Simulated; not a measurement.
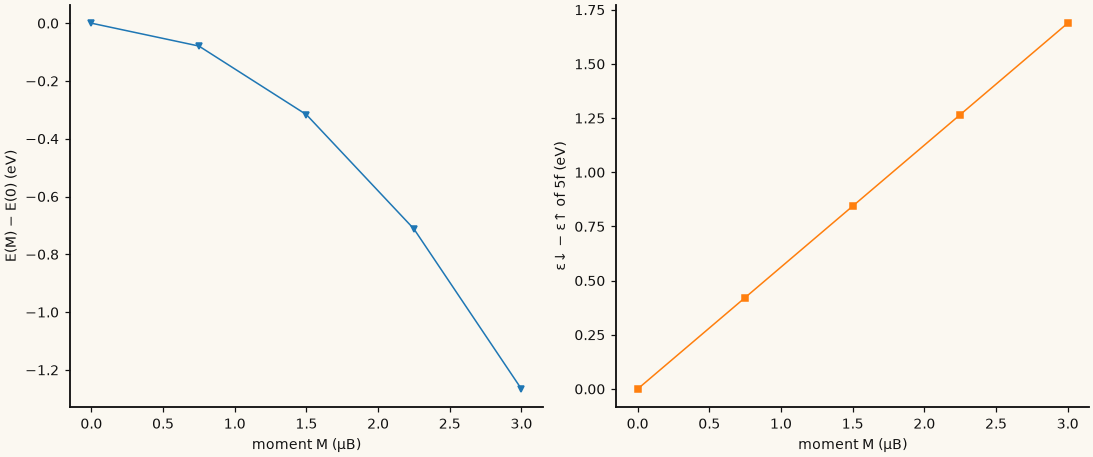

For Es in [Rn] 5f11 7s2, the spin moment of the 5f shell is fixed at a series of values. The calculation used the in-house radial solver at this level: scalar-relativistic Kohn-Sham, PBE, spin-polarised, spherical densities, finite nucleus. The plot shows the energy and the exchange splitting.

### What is the spin-polarisation energy, and which exchange integral follows?

The energy falls with the moment, to −1.27 eV at M = 3 μB, the largest moment run, in line with Hund's first rule (at fractional spins the functional's fractional-spin error adds to the fall). A fit E = −I M²/4 gives an exchange integral I of about 0.56 eV, and the exchange splitting grows nearly in proportion to M, to 1.69 eV (0.56 eV per μB).

Run times: 5 timed runs behind this needed 0.36 s of wall time each, on one thread (processor not recorded).
